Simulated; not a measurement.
# Nudged elastic band, with input and output: AlNH4ClF

AlNH4ClF, computed with RKS r2SCAN-D4/def2-SVP.

It belongs to a series of runs on one base structure; here: band between the two ends. Figures and captions count atoms from 1; the log counts them from 0 in places.

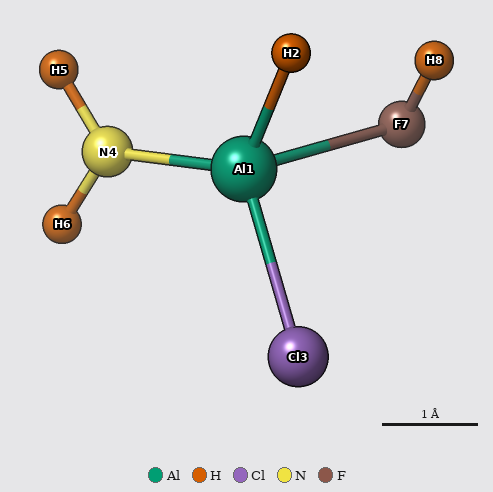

**Figure 1.** The input geometry (ball-and-stick view, seen at a tilt; atoms are numbered from 1 in the order of the input). Sticks mark near contacts.

## Input file
```yaml
crystal:
  periodic: [false, false, false]
  atoms:
    - { symbol: Al, position_ang: [-0.059321, 0.022813, 0.006338] }
    - { symbol: H, position_ang: [-0.019498, -0.534048, 1.501744] }
    - { symbol: Cl, position_ang: [1.750203, 0.151977, -1.097617] }
    - { symbol: "N", position_ang: [-1.569916, -0.032423, -0.914811] }
    - { symbol: H, position_ang: [-2.473404, -0.31337, -0.547453] }
    - { symbol: H, position_ang: [-1.644756, 0.140269, -1.912481] }
    - { symbol: F, position_ang: [0.040355, 1.891434, 0.930813] }
    - { symbol: H, position_ang: [0.138436, 1.571548, 1.810467] }
basis:
  gaussian: { orbitals: def2-SVP }
hamiltonian:
  xc: r2scan
  dispersion: d4
neb:
  order_check: false
  images: 5
  f_tol: 0.03
  max_iterations: 60
  final_atoms:
    - { symbol: Al, position_ang: [-0.010478, 0.7078598, -0.3465492] }
    - { symbol: H, position_ang: [-0.03641819, -0.13257136, 1.7890119] }
    - { symbol: Cl, position_ang: [1.77418622, -0.31370027, -0.7552304] }
    - { symbol: "N", position_ang: [-1.54803547, 0.05048084, -0.88364158] }
    - { symbol: H, position_ang: [-1.66310887, -0.82293599, -1.38662438] }
    - { symbol: H, position_ang: [-2.43896228, 0.53061906, -0.80920056] }
    - { symbol: F, position_ang: [0.06346501, 2.2599035, 0.25645745] }
    - { symbol: H, position_ang: [0.02145057, 0.61854441, 1.91277678] }
  initial_path:
    images:
      - { positions_ang: [[-0.059321, 0.022813, 0.006338], [-0.019498, -0.534048, 1.501744], [1.750203, 0.151977, -1.097617], [-1.569916, -0.032423, -0.914811], [-2.473404, -0.31337, -0.547453], [-1.644756, 0.140269, -1.912481], [0.040355, 1.891434, 0.930813], [0.138436, 1.571548, 1.810467]] }
      - { positions_ang: [[-0.03910944, 0.01602744, 0.00689851], [-0.01291211, -0.34150785, 1.64035488], [1.81117388, 0.09651087, -1.10034779], [-1.60022568, -0.02972981, -0.92738852], [-2.42453331, -0.48921129, -0.64387084], [-1.7340371, 0.35264971, -1.8078845], [0.05464608, 1.89503716, 0.81881017], [0.10709668, 1.39842377, 1.79042809]] }
      - { positions_ang: [[-0.01889787, 0.00924189, 0.00745901], [-0.00632622, -0.1489677, 1.77896575], [1.87214476, 0.04104475, -1.10307858], [-1.63053536, -0.02703662, -0.93996604], [-2.37566263, -0.66505259, -0.74028867], [-1.8233182, 0.56503041, -1.703288], [0.06893716, 1.89864032, 0.70680735], [0.07575735, 1.22529953, 1.77038918]] }
      - { positions_ang: [[0.00131369, 0.00245633, 0.00801952], [0.00025967, 0.04357245, 1.91757663], [1.93311564, -0.01442138, -1.10580937], [-1.66084503, -0.02434343, -0.95254356], [-2.32679194, -0.84089388, -0.83670651], [-1.9125993, 0.77741112, -1.5986915], [0.08322824, 1.90224348, 0.59480452], [0.04441803, 1.0521753, 1.75035027]] }
      - { positions_ang: [[-0.00261687, 0.23759082, -0.11017005], [-0.01196629, -0.01514215, 1.87472172], [1.88013917, -0.11418101, -0.98894972], [-1.62324185, 0.00059799, -0.92957623], [-2.10556425, -0.83490792, -1.02001247], [-2.08805363, 0.6951471, -1.33552785], [0.0766405, 2.02146349, 0.48202216], [0.03676221, 0.90763167, 1.80449244]] }
      - { positions_ang: [[-0.00654743, 0.47272531, -0.22835963], [-0.02419224, -0.07385676, 1.83186681], [1.8271627, -0.21394064, -0.87209006], [-1.58563866, 0.02553942, -0.9066089], [-1.88433656, -0.82892195, -1.20331842], [-2.26350796, 0.61288308, -1.0723642], [0.07005276, 2.1406835, 0.3692398], [0.02910639, 0.76308804, 1.85863461]] }
      - { positions_ang: [[-0.010478, 0.7078598, -0.3465492], [-0.03641819, -0.13257136, 1.7890119], [1.77418622, -0.31370027, -0.7552304], [-1.54803547, 0.05048084, -0.88364158], [-1.66310887, -0.82293599, -1.38662438], [-2.43896228, 0.53061906, -0.80920056], [0.06346501, 2.2599035, 0.25645745], [0.02145057, 0.61854441, 1.91277678]] }
```

Launch command:
```bash
dft run input.yaml --threads 2 --pin off --max-ram 3072MiB --backend cpu --events-out ev --progress --plain --runs-dir out
```

## What the program printed
```
Engine: dft, aarch64-unknown-linux-gnu
Functional definition: r2SCAN
  parameter k0 = 0.174
  parameter k1 = 0.065
  parameter a1 = 4.9479
  exchange = r2scan_x(k0 = k0, k1 = k1, a1 = a1)
  correlation = r2scan_c
940 factors; their error is unknown
mean field evaluation 1: about -23373.9968 eV, gradient 6.3e1 eV
mean field evaluation 2: about -23342.3873 eV, gradient 1.1e2 eV
mean field evaluation 4: about -23381.8432 eV, gradient 9.7e0 eV
mean field evaluation 8: about -23381.9884 eV, gradient 1.3e-1 eV
mean field evaluation 16: about -23381.9364 eV, gradient 3.2e-5 eV
mean field -23381.93640835 eV, -859.2703141610 hartree, gradient 3.3e-5 eV, S^2 0.000000; 0 other end points of the search recorded, 0 dependent functions left out
the calculation of the forces begins
reference -23381.93641898 eV, -859.2703145518 hartree; 25, 25 occupied and 59, 59 virtual orbitals, 940 factors
940 factors; their error is unknown
mean field evaluation 32: about -23383.2338 eV, gradient 2.3e-4 eV
mean field -23383.23383340 eV, -859.3179936525 hartree, gradient 4.8e-5 eV, S^2 0.000000; 0 other end points of the search recorded, 0 dependent functions left out
[... from here on the field's lines of each further geometry are left out, up to the last ...]
NEB iter   1: max|band force component| = 5.823e0 eV/Å  barrier→ = 1.3389 eV  barrier← = 2.6381 eV  Δτ_max = 0.2000 Å  (189 SCF iters)
NEB iter   2: max|band force component| = 2.344e0 eV/Å  barrier→ = 0.2254 eV  barrier← = 1.5245 eV  Δτ_max = 0.2000 Å  (168 SCF iters)
NEB iter   3: max|band force component| = 1.755e0 eV/Å  barrier→ = 0.1497 eV  barrier← = 1.4489 eV  Δτ_max = 0.1411 Å  (160 SCF iters)
NEB iter   4: max|band force component| = 1.069e0 eV/Å  barrier→ = 0.0336 eV  barrier← = 1.3328 eV  Δτ_max = 0.1842 Å  (144 SCF iters)
NEB iter   5: max|band force component| = 1.110e0 eV/Å  barrier→ = 0.0278 eV  barrier← = 1.3270 eV  Δτ_max = 0.0917 Å  (149 SCF iters)
NEB iter   6: max|band force component| = 8.641e-1 eV/Å  barrier→ = 0.0253 eV  barrier← = 1.3245 eV  Δτ_max = 0.0951 Å  (145 SCF iters)
NEB iter   7: max|band force component| = 1.030e0 eV/Å  barrier→ = 0.0286 eV  barrier← = 1.3278 eV  Δτ_max = 0.0476 Å  (142 SCF iters)
NEB iter   8: max|band force component| = 7.400e-1 eV/Å  barrier→ = 0.0252 eV  barrier← = 1.3243 eV  Δτ_max = 0.0476 Å  (147 SCF iters)
NEB iter   9: max|band force component| = 7.450e-1 eV/Å  barrier→ = 0.0157 eV  barrier← = 1.3148 eV  Δτ_max = 0.0475 Å  (143 SCF iters)
NEB iter  10: max|band force component| = 6.874e-1 eV/Å  barrier→ = 0.0089 eV  barrier← = 1.3081 eV  Δτ_max = 0.0952 Å  (144 SCF iters)
NEB iter  11: max|band force component| = 5.378e-1 eV/Å  barrier→ = 0.0047 eV  barrier← = 1.3039 eV  Δτ_max = 0.0948 Å  (143 SCF iters)
NEB iter  12: max|band force component| = 4.076e-1 eV/Å  barrier→ = 0.0101 eV  barrier← = 1.3092 eV  CI = image 1  Δτ_max = 0.1872 Å  (142 SCF iters)
NEB iter  13: max|band force component| = 4.399e-1 eV/Å  barrier→ = 0.0124 eV  barrier← = 1.3115 eV  CI = image 1  Δτ_max = 0.0948 Å  (141 SCF iters)
NEB iter  14: max|band force component| = 4.448e-1 eV/Å  barrier→ = 0.0126 eV  barrier← = 1.3117 eV  CI = image 1  Δτ_max = 0.0449 Å  (140 SCF iters)
NEB iter  15: max|band force component| = 3.742e-1 eV/Å  barrier→ = 0.0101 eV  barrier← = 1.3093 eV  CI = image 1  Δτ_max = 0.0476 Å  (147 SCF iters)
NEB iter  16: max|band force component| = 1.335e-1 eV/Å  barrier→ = 0.0091 eV  barrier← = 1.3082 eV  CI = image 1  Δτ_max = 0.0930 Å  (144 SCF iters)
NEB iter  17: max|band force component| = 1.228e-1 eV/Å  barrier→ = 0.0082 eV  barrier← = 1.3074 eV  CI = image 1  Δτ_max = 0.0929 Å  (141 SCF iters)
NEB iter  18: max|band force component| = 1.279e-1 eV/Å  barrier→ = 0.0078 eV  barrier← = 1.3070 eV  CI = image 1  Δτ_max = 0.0321 Å  (140 SCF iters)
NEB iter  19: max|band force component| = 8.933e-2 eV/Å  barrier→ = 0.0078 eV  barrier← = 1.3069 eV  CI = image 1  Δτ_max = 0.0399 Å  (142 SCF iters)
NEB iter  20: max|band force component| = 6.992e-2 eV/Å  barrier→ = 0.0077 eV  barrier← = 1.3068 eV  CI = image 1  Δτ_max = 0.0472 Å  (146 SCF iters)
NEB iter  21: max|band force component| = 8.056e-2 eV/Å  barrier→ = 0.0077 eV  barrier← = 1.3069 eV  CI = image 1  Δτ_max = 0.0238 Å  (145 SCF iters)
NEB iter  22: max|band force component| = 3.590e-2 eV/Å  barrier→ = 0.0076 eV  barrier← = 1.3068 eV  CI = image 1  Δτ_max = 0.0319 Å  (145 SCF iters)
the calculation of the forces begins
reference -23383.20255378 eV, -859.3168441476 hartree; 25, 25 occupied and 59, 59 virtual orbitals, 940 factors
940 factors; their error is unknown
mean field -23381.92864004 eV, -859.2700286810 hartree, gradient 2.3e-5 eV, S^2 0.000000; 1 other end points of the search recorded, 0 dependent functions left out
the calculation of the forces begins
reference -23381.92865068 eV, -859.2700290720 hartree; 25, 25 occupied and 59, 59 virtual orbitals, 940 factors
NEB iter  23: max|band force component| = 2.819e-2 eV/Å  barrier→ = 0.0076 eV  barrier← = 1.3068 eV  CI = image 1  Δτ_max = 0.0000 Å  (278 SCF iters)
```

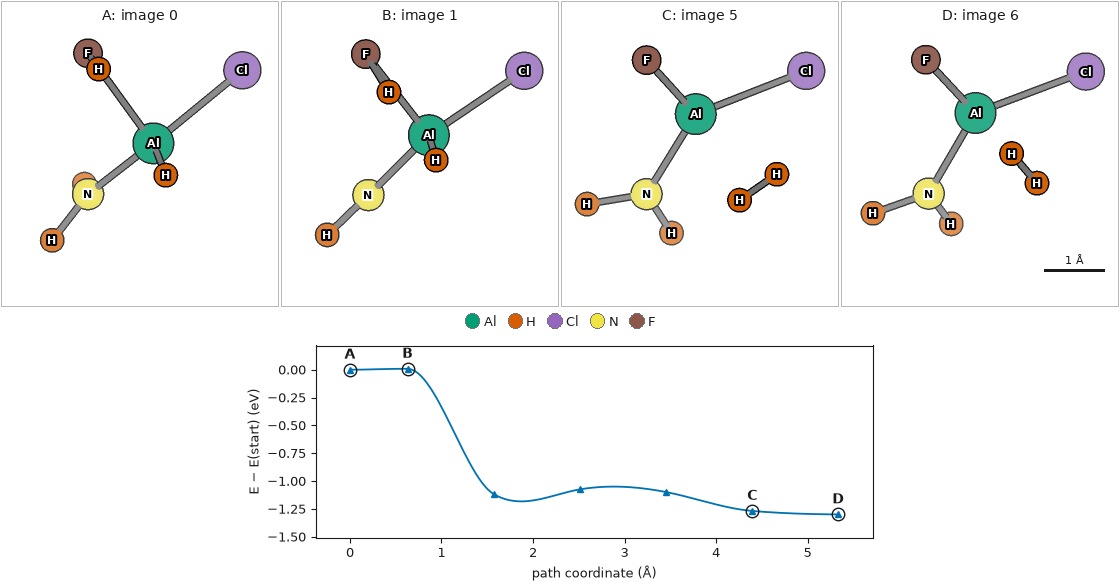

**Figure 2.** Images of the last band (counted from 0; ball-and-stick, seen at a tilt) above the energy along the path; the line is a cubic interpolation that uses the forces. The highest image is number 1, 0.008 eV above the start and 1.307 eV above the end (the climbing image); the end lies 1.299 eV below the start. A further maximum stands at image 3, −1.074 eV from the start, so the path isn't one elementary step. The path is 5.34 Å long. The band converged in 23 iterations.

```
Total energy: -23381.96303931 eV, -859.2712928310 hartree
Atom 0 at    -0.035241     0.188796    -0.043074 Å, force     0.001443     0.005214     0.001427 eV/Å
Atom 1 at     0.010433    -0.259830     1.543403 Å, force    -0.000223    -0.001001     0.000569 eV/Å
Atom 2 at     1.784649     0.150715    -1.108232 Å, force    -0.000210     0.000618     0.000654 eV/Å
Atom 3 at    -1.559044    -0.011580    -0.907624 Å, force    -0.005111    -0.001485     0.000503 eV/Å
Atom 4 at    -2.468015    -0.157927    -0.480933 Å, force     0.000802    -0.000915    -0.001869 eV/Å
Atom 5 at    -1.647268    -0.028815    -1.918685 Å, force     0.001223     0.000284     0.001064 eV/Å
Atom 6 at     0.027398     1.888628     1.018146 Å, force     0.002863     0.007648    -0.011315 eV/Å
Atom 7 at     0.049186     1.128214     1.673999 Å, force    -0.000786    -0.010363     0.008969 eV/Å
Dipole moment:    -0.491233     0.025459     0.227249 e Å
this run last wrote the band of iteration 23 to [file]
```

## The last band as extended XYZ (Å, eV, eV/Å)
```
8
Properties=species:S:1:pos:R:3:forces:R:3 image=0 energy=-23381.97065
Al   -0.0593    0.0228    0.0063    0.0018  -0.0006  -0.0093
H    -0.0195   -0.5340    1.5017    0.0004  -0.0039   0.0059
Cl    1.7502    0.1520   -1.0976   -0.0006   0.0024   0.0061
N    -1.5699   -0.0324   -0.9148   -0.0098   0.0033  -0.0049
H    -2.4734   -0.3134   -0.5475    0.0089   0.0029  -0.0005
H    -1.6448    0.1403   -1.9125   -0.0019  -0.0041   0.0052
F     0.0404    1.8914    0.9308    0.0024  -0.0088   0.0239
H     0.1384    1.5715    1.8105   -0.0013   0.0088  -0.0264
8
Properties=species:S:1:pos:R:3:forces:R:3 image=1 energy=-23381.96303
Al   -0.0352    0.1888   -0.0431    0.0014   0.0052   0.0014
H     0.0104   -0.2598    1.5434   -0.0002  -0.0010   0.0006
Cl    1.7846    0.1507   -1.1082   -0.0002   0.0006   0.0007
N    -1.5590   -0.0116   -0.9076   -0.0051  -0.0015   0.0005
H    -2.4680   -0.1579   -0.4809    0.0008  -0.0009  -0.0019
H    -1.6473   -0.0288   -1.9187    0.0012   0.0003   0.0011
F     0.0274    1.8886    1.0181    0.0029   0.0076  -0.0113
H     0.0492    1.1282    1.6740   -0.0008  -0.0104   0.0090
8
Properties=species:S:1:pos:R:3:forces:R:3 image=2 energy=-23383.08793
Al   -0.0530    0.6765   -0.1985   -0.0086   0.3839  -0.1242
H     0.0229   -0.2689    1.6802    0.0184   0.0070   0.1033
Cl    1.7771    0.1135   -1.0584   -0.0034  -0.0222   0.0425
N    -1.5396    0.0179   -0.8756    0.0067   0.0135   0.0444
H    -2.4709    0.0288   -0.4737    0.0086   0.1132   0.0132
H    -1.6006   -0.2375   -1.8571    0.0338  -0.1706   0.0528
F    -0.0242    2.0675    0.7536   -0.0437   0.1548  -0.2265
H     0.0503    0.5003    1.8064   -0.0117  -0.4797   0.0945
8
Properties=species:S:1:pos:R:3:forces:R:3 image=3 energy=-23383.04495
Al    0.0185    0.8000   -0.2958    0.0121   0.0018   0.0071
H     0.0466   -0.3773    1.5095   -0.0180  -0.0028   0.0034
Cl    1.8765   -0.0239   -0.8333   -0.0060   0.0238  -0.0341
N    -1.5072    0.0819   -0.8192   -0.0237  -0.0250  -0.0254
H    -2.2434   -0.2376   -0.1989   -0.0393   0.0840   0.0222
H    -1.8584    0.0880   -1.7711    0.0485  -0.0662  -0.0270
F     0.1159    2.3061    0.4137   -0.0129  -0.0311   0.0498
H    -0.2863    0.2611    1.7720    0.0392   0.0156   0.0041
8
Properties=species:S:1:pos:R:3:forces:R:3 image=4 energy=-23383.06905
Al    0.0116    0.7904   -0.3039   -0.0069  -0.0039   0.0027
H     0.1950   -0.2547    1.5729    0.0237   0.0228   0.0179
Cl    1.8388   -0.1884   -0.6868   -0.0077  -0.0296   0.0365
N    -1.5845    0.1688   -0.7391    0.0022   0.0329   0.0027
H    -1.9619   -0.7277   -0.4530    0.0523  -0.0935  -0.0600
H    -2.1240    0.5159   -1.5259   -0.0527   0.0689   0.0530
F     0.1727    2.3781    0.1675    0.0092   0.0152  -0.0464
H    -0.3857    0.2158    1.7453   -0.0202  -0.0128  -0.0063
8
Properties=species:S:1:pos:R:3:forces:R:3 image=5 energy=-23383.23853
Al    0.0158    0.7587   -0.3532    0.0034  -0.0024  -0.0023
H     0.3236   -0.0045    1.7503    0.0117   0.0341   0.0241
Cl    1.8009   -0.3153   -0.6255   -0.0103  -0.0175   0.0090
N    -1.5577    0.1118   -0.7973    0.0048  -0.0118  -0.0075
H    -1.7597   -0.8618   -0.9974    0.0187  -0.0081  -0.0723
H    -2.3738    0.6813   -0.9951   -0.0217   0.0150   0.0635
F     0.1367    2.3692    0.0402    0.0021  -0.0027  -0.0159
H    -0.4238    0.1589    1.7550   -0.0087  -0.0065   0.0015
8
Properties=species:S:1:pos:R:3:forces:R:3 image=6 energy=-23383.26981
Al   -0.0105    0.7079   -0.3465   -0.0022  -0.0006  -0.0077
H    -0.0364   -0.1326    1.7890   -0.0003  -0.0037  -0.0010
Cl    1.7742   -0.3137   -0.7552   -0.0089   0.0025   0.0048
N    -1.5480    0.0505   -0.8836    0.0069   0.0137   0.0037
H    -1.6631   -0.8229   -1.3866    0.0071  -0.0061  -0.0010
H    -2.4390    0.5306   -0.8092   -0.0099  -0.0039  -0.0003
F     0.0635    2.2599    0.2565    0.0046  -0.0067   0.0025
H     0.0215    0.6185    1.9128    0.0027   0.0049  -0.0010
```

## Results in brief

- outcome: converged
- highest image above the start: 0.008 eV
- highest image above the end: 1.307 eV
- hardware: 2 threads of Arm Neoverse V1, 24 GiB of memory available, shared host
- wall time: 5.3 min (CPU time 10 min)
- peak memory: 0.14 GiB

## Remarks

Whether the highest image is a saddle point, and of what order, was not checked.
